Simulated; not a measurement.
This input was run:

```
crystal:
  lattice:
    - [4.484783, -0.011558, 0.025918]
    - [-0.012863, 4.876988, 0.183842]
    - [0.081787, 0.521274, 14.541127]
  atoms:
    - { symbol: W, position: [0.800128, 0.995354, 0.094838] }
    - { symbol: W, position: [0.821111, 0.010561, 0.490536] }
    - { symbol: W, position: [0.791982, 0.632339, 0.288436] }
    - { symbol: W, position: [0.838378, 0.670005, 0.670587] }
    - { symbol: Mg, position: [0.300598, 0.501686, 0.097381] }
    - { symbol: Mg, position: [0.291619, 0.544801, 0.486629] }
    - { symbol: Mg, position: [0.307331, 0.136206, 0.287639] }
    - { symbol: Mg, position: [0.319927, 0.116098, 0.675767] }
    - { symbol: Pt, position: [0.982465, 0.265029, 0.854661] }
    - { symbol: Pt, position: [0.490656, 0.728132, 0.942187] }
    - { symbol: O, position: [0.226565, 0.611021, 0.832381] }
    - { symbol: O, position: [0.728538, 0.905913, 0.84815] }
    - { symbol: O, position: [0.724325, 0.364123, 0.944503] }
    - { symbol: O, position: [0.214957, 0.082926, 0.939759] }
kpoints:
  mp_grid: { grid: [4, 4, 2], shift: [0.0, 0.5, 0.0] }
magnetization:
  spin_polarized: false
scf:
  occupations: { method: fermi_dirac }
  lower_state_search: "off"
  max_iter: 200
hamiltonian:
  pseudopotentials: { kind: paw }
  xc: pbe
  hubbard:
    projectors: all-electron-ortho-atomic
    sites:
      - { species: W, l: d, u_eff: 2.48 }
      - { species: O, l: p, u_eff: 1.79 }
basis:
  ecutwfc: 420
  fft_grid_basis: typed
output:
  forces: true
  stress: true
  eigenvalues: true
  bader: true
  populations: true
  elf: true
  write_potential: true
  volumetric_format: npy
  dos:
    e_range: [-12, 8]
    de: 0.05
    projected: { site_lists: { Mg: [Mg], O: [O], Pt: [Pt], W: [W] } }
checkpoint:
  read: saved_state
```

What Bader charges does it give?

The Bader charges are Mg from +1.17 to +1.32 e, Pt from +0.57 to +1.05 e, W from −1.19 to −0.28 e and O −0.84 e. Summed over the cell, Mg gives up most (5.0 e) and O takes most (3.4 e). The charges of the W atoms differ by up to 0.91 e, so they sit on unlike sites.

The atoms aren't at rest in this cell (largest force 5.6 eV/Å), so the relaxed material can differ. Spin-orbit coupling is left out, which matters for Pt and W.

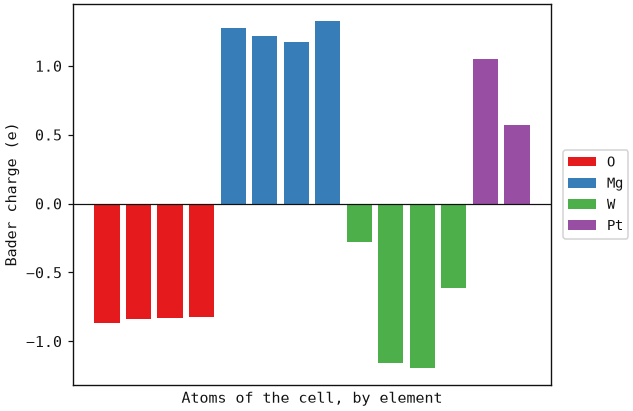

Bader charges of the atoms (positive: electrons lost).

Source: calculation with the program.

Time and hardware: the run behind this (14 atoms in its input) took 2 min of wall time on 2 threads (processor not recorded). The program was a development build.
